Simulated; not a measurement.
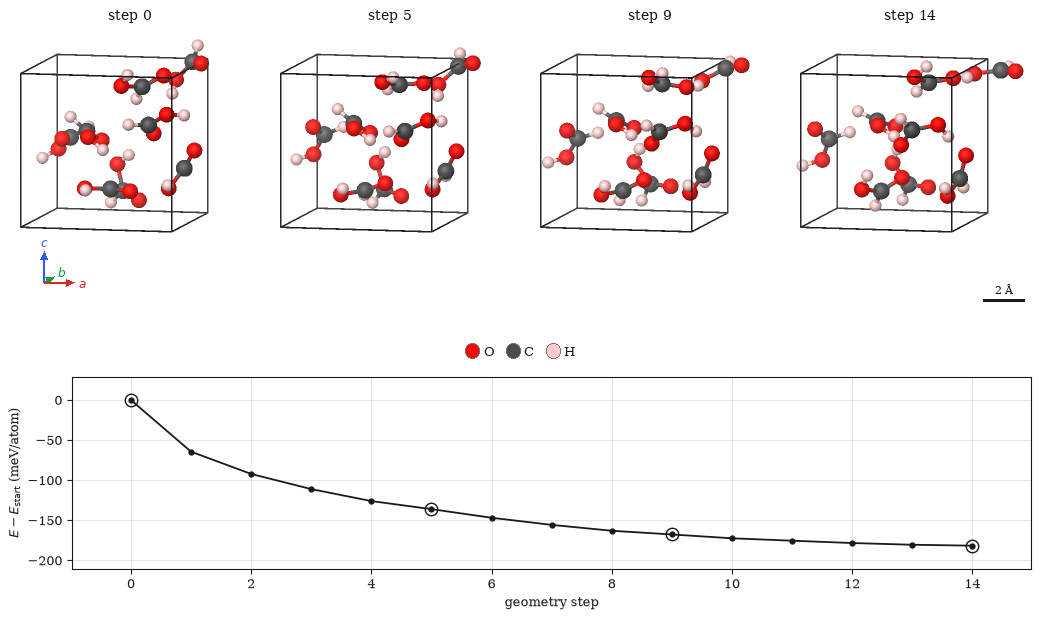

Frames of a relaxation of an amorphous cell of composition H$_{2}$CO$_{2}$, marked on the history of the run. Style: ball-and-stick. Shown: the cell of the calculation, slightly off an axis.

The cell holds 8 HCOOH. The run prepares the start of a later molecular dynamics calculation, from a guessed geometry.

Level of theory: DFT PBE, scalar-relativistic, plane waves, PAW. (plane-wave cutoff 420 eV; k-point mesh 1 × 1 × 1; occupations fermi dirac; smearing width 0.05 eV; no spin polarisation; atoms relaxed in a fixed cell; force threshold 0.3 eV/Å; at most 15 steps)

Q: What happens along the run?

A: The relaxation stopped without meeting its thresholds, so the last structure isn't shown to be converged. It used up its limit of 15 steps. An O atom moves most: 1.98 Å along [−3 −3 −1]. Largest moves by element: O 1.98 Å, H 1.95 Å, C 1.48 Å. The cell doesn't change. Near-neighbour distances that change, for instance: H–O 0.980 → 1.010 Å, C–O 1.350 → 1.325 Å, C–H 1.096 → 1.080 Å, C–O 1.212 → 1.227 Å. Bond angles that change, for instance: C–O–H 106.0° → 114.4°, C–O–H 106.0° → 111.6°, C–O–H 106.0° → 110.5°. Over 14 geometry steps the energy falls by 182 meV per atom. The largest force component goes from 2.9 to 0.96 eV/Å. From step 0 to 5: O and H atoms move most (0.76 Å), energy −136 meV per atom. From step 5 to 9: O and H atoms move most (0.69 Å), energy −31.6 meV per atom. From step 9 to 14: an H atom moves most (0.96 Å), energy −14.0 meV per atom.

Limits of the set-up: the periodic images lie only 7.7 Å apart, so the values are limited by the cell's size.

Run time: the PBE relaxation behind this (40 atoms in its input) lasted 52 s of wall time on one thread of Intel Xeon Platinum 8275CL (Skylake/Cascade Lake), with a peak memory of 0.52 GiB. The command was `dft run input.yaml --threads 1 --pin off --max-ram 3072MiB --backend cpu --events-out ev --progress --plain --runs-dir out`. The host was shared, so the time is rough. The program was a development build.
